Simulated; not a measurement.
# r2SCAN0/cc-pVDZ run of C2H6S2 (dimethyl disulfide)

What is the electronic atomisation energy of C2H6S2 (dimethyl disulfide) at r2SCAN0/cc-pVDZ? 

Program for the calculation: unnamed code.

36 further runs of the same task are left out: 36 set aside as unsound or not needed.

## 1. The molecule

C2H6S2: 10 atoms, total charge 0, spin state singlet. As SMILES, `CSSC`. The shape is that of a PBE0-D4/def2-TZVP optimisation. This is one conformer, not always the lowest.

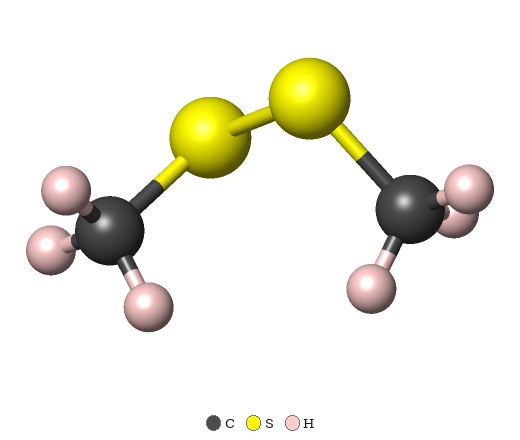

Viewed from a chosen angle; carbon dark grey, sulfur yellow, hydrogen pink.

## 2. A single-point energy at r2SCAN0/cc-pVDZ

run.yaml

```yaml
crystal:
  periodic: [false, false, false]
  atoms:
    - {symbol: C, position_ang: [-1.051300, 1.501800, -0.317200]}
    - {symbol: S, position_ang: [0.740400, 1.356700, -0.153900]}
    - {symbol: S, position_ang: [0.967800, -0.119700, 1.216900]}
    - {symbol: C, position_ang: [0.915200, -1.624600, 0.221900]}
    - {symbol: H, position_ang: [-1.485400, 0.595200, -0.738400]}
    - {symbol: H, position_ang: [-1.506100, 1.726500, 0.646700]}
    - {symbol: H, position_ang: [-1.228700, 2.332500, -1.004300]}
    - {symbol: H, position_ang: [1.095800, -2.452600, 0.911400]}
    - {symbol: H, position_ang: [-0.061400, -1.758100, -0.243200]}
    - {symbol: H, position_ang: [1.696600, -1.608900, -0.536800]}
basis:
  gaussian:
    orbitals: cc-pVDZ
hamiltonian:
  xc: {name: r2SCAN0}
output: {orbitals: {seedname: orbitals}}
accuracy: high
```

On the command line:

```sh
$ dft run run.yaml --threads 1 --pin off --max-ram 3480MiB --events-out events.jsonl --progress --plain --runs-dir runs
```

Standard output:

```text
Warning: RAYON_NUM_THREADS=1 ignored (pool sized by the plan → 1); use --threads N
Functional definition: r2SCAN0
  name "r2SCAN0"
  parameter a = 0.25
  parameter k0 = 0.174
  parameter k1 = 0.065
  parameter a1 = 4.9479
  exchange = (1 - a)*r2scan_x(k0 = k0, k1 = k1, a1 = a1) + a*exact_x
  correlation = r2scan_c
2274 factors; integrals over basis functions are off by at most 3.5e-9 eV
mean field evaluation 1: about -23834.9156 eV, gradient 4.3e1 eV
mean field evaluation 2: about -23833.7821 eV, gradient 4.6e1 eV
mean field evaluation 4: about -23839.4033 eV, gradient 9.1e-1 eV
mean field evaluation 8: about -23839.6893 eV, gradient 5.8e-2 eV
mean field evaluation 16: about -23839.6893 eV, gradient 1.0e-5 eV
mean field -23839.68929011 eV, -876.0924222899 hartree, gradient 2.8e-8 eV, S^2 0.000000; 0 other end points of the search recorded, 0 dependent functions left out
reference -23839.68929067 eV, -876.0924223103 hartree; 25, 25 occupied and 69, 69 virtual orbitals, 2274 factors
Total energy: -23839.68929067 eV, -876.0924223103 hartree
```

Run time: 20 s. Hardware: 1 thread of Arm Neoverse V1, shared host; peak memory 0.41 GiB.

## 3. The C atom at the same level

run.yaml

```yaml
crystal:
  periodic: [false, false, false]
  atoms:
    - {symbol: C, position_ang: [0.000000, 0.000000, 0.000000]}
basis:
  gaussian:
    orbitals: cc-pVDZ
magnetization:
  spin_polarized: true
  initial_magnetization: 2
hamiltonian:
  xc: {name: r2SCAN0}
accuracy: high
```

Run the same way, it converges to -37.82786 Eh (log not shown).

## 4. The H atom, same level

in.yaml

```yaml
crystal:
  periodic: [false, false, false]
  atoms:
    - {symbol: H, position_ang: [0.000000, 0.000000, 0.000000]}
basis:
  gaussian: {orbitals: cc-pVDZ}
accuracy: high
hamiltonian: {xc: {name: r2SCAN0}}
magnetization: {spin_polarized: true, initial_magnetization: 1}
```

Run the same way, it converges to -0.49923 Eh (log not shown).

## 5. The S atom at the same level

in.yaml

```yaml
crystal:
  periodic: [false, false, false]
  atoms:
    - {symbol: S, position_ang: [0.000000, 0.000000, 0.000000]}
basis:
  gaussian: {orbitals: cc-pVDZ}
magnetization: {spin_polarized: true, initial_magnetization: 2}
hamiltonian: {xc: {name: r2SCAN0}}
accuracy: high
```

Run the same way, it converges to -398.07775 Eh (log not shown).

## 6. Outcome

Level: r2SCAN0/cc-pVDZ.

| quantity | value |
| --- | --- |
| molecule: total energy | -876.09242 Eh |
| molecule: HOMO energy | -6.81 eV |
| molecule: LUMO energy | 0.20 eV |
| molecule: HOMO–LUMO gap | 7.01 eV |
| C atom: total energy | -37.82786 Eh |
| C atom: ⟨S²⟩ | 2.005 |
| H atom: total energy | -0.49923 Eh |
| H atom: ⟨S²⟩ | 0.750 |
| S atom: total energy | -398.07775 Eh |
| S atom: ⟨S²⟩ | 2.004 |
| electronic atomisation energy | 34.990 eV |

**Reading.** Taking the molecule apart into free atoms costs 34.99 eV (3376 kJ/mol), before zero-point energy and without spin-orbit coupling.
